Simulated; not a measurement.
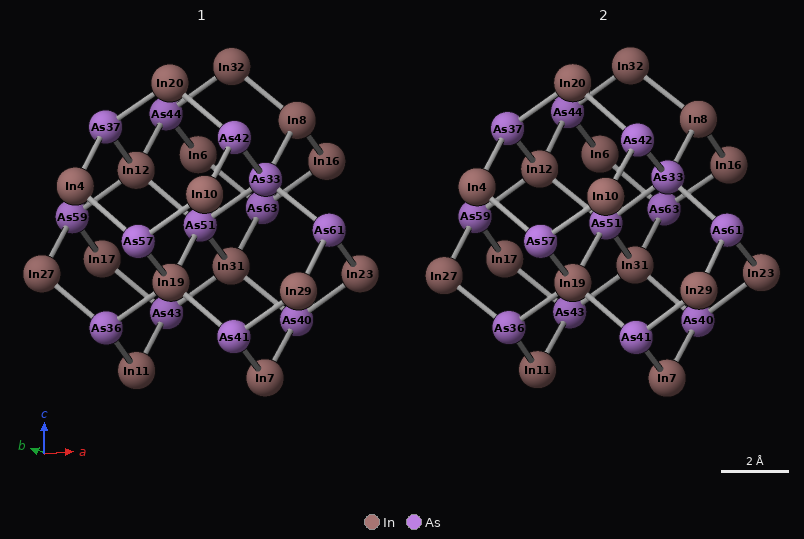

Two geometries of a defect cell of composition In$_{32}$As$_{32}$, drawn at one scale. One is the start of a relaxation, the other its converged end. A ball-and-stick model of the atoms within 5.8 Å of the atom that moves most (axes of the cell of the calculation (origin shifted)), seen slightly off an axis.

All numbers below come from DFT, PBEsol, PAW, plane waves. Settings: plane-wave cutoff 420 eV; k-point mesh 1 × 1 × 1; mesh shifted by (0.25, 0.25, 0.25); no spin polarisation; atoms relaxed in a fixed cell; force threshold 0.03 eV/Å; at most 80 steps.

Which of the two is the end point?

Structure 2 is the relaxed one. The atoms of the start lie slightly off their symmetric places, so part of the fall in energy undoes that. The atom that moves furthest is As51 (0.16 Å along [2 −3 2]). By element the largest moves are As 0.16 Å, In 0.11 Å. The lattice vectors keep their values. Some distances before and after: As33–As42 2.653 → 2.523 Å, As33–As51 2.631 → 2.522 Å, In32–As44 2.703 → 2.627 Å, In19–As51 2.586 → 2.662 Å. Among the angles between lasting bonds that change: As51–As33–As61 111.5° → 107.0°, In19–As51–As33 109.9° → 114.0°, As43–In31–As63 112.0° → 108.2°. Over 5 geometry steps the energy falls by 0.617 eV per cell of the calculation. Largest force component: 0.8 eV/Å at the start, 0.011 eV/Å at the end. Cost: 6.6 s on 1 × NVIDIA GB200 with 8 threads of Arm Neoverse-V2, peak memory 2.1 GiB.
